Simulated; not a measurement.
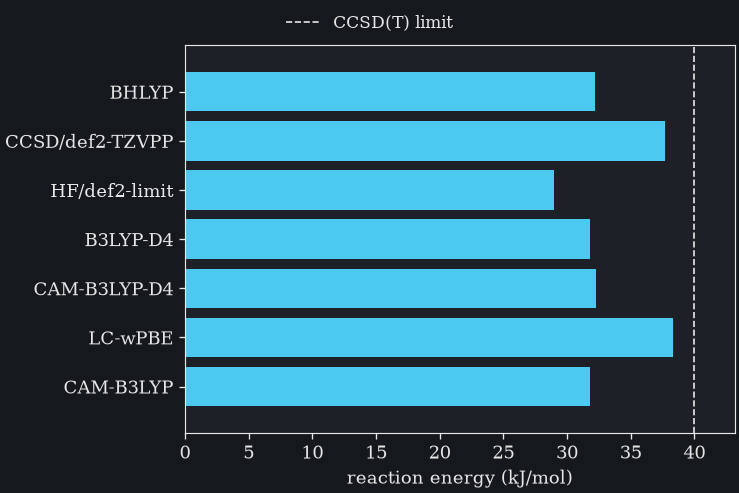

Electronic reaction energy of C₃H₅F₃ (CCC(F)(F)F) + C₃H₈O (CCCO) → C₄H₁₀O (CCCOC) + C₂H₃F₃ (CC(F)(F)F) (SMILES in brackets) at several levels (functionals in def2-TZVPP unless a basis is named), isolated molecules at PBE0-D4 triple-zeta geometries, minima by their frequencies, no zero-point or thermal terms. The line is frozen-core CCSD(T) at the basis limit (MP2 extrapolated from triple and quadruple zeta, plus CCSD(T) less MP2 in a smaller set). No dispersion term is added to BHLYP, LC-wPBE and CAM-B3LYP. The distance of CCSD/def2-TZVPP to the limit includes basis error.

What do zero-point energy and temperature add?

Answer. Zero-point change −1.8 kJ/mol; at 298.15 K and 1 bar the CCSD(T) limit plus thermal terms gives an enthalpy of reaction of 38.1 and a free energy of 40.2 kJ/mol (harmonic PBE0-D4 modes, ideal gas).

What range do the values span, the line included?

Answer. From 29.0 kJ/mol (HF/def2-limit) to 40.0 kJ/mol (CCSD(T) limit).

Caveats: one conformer of each flexible molecule.
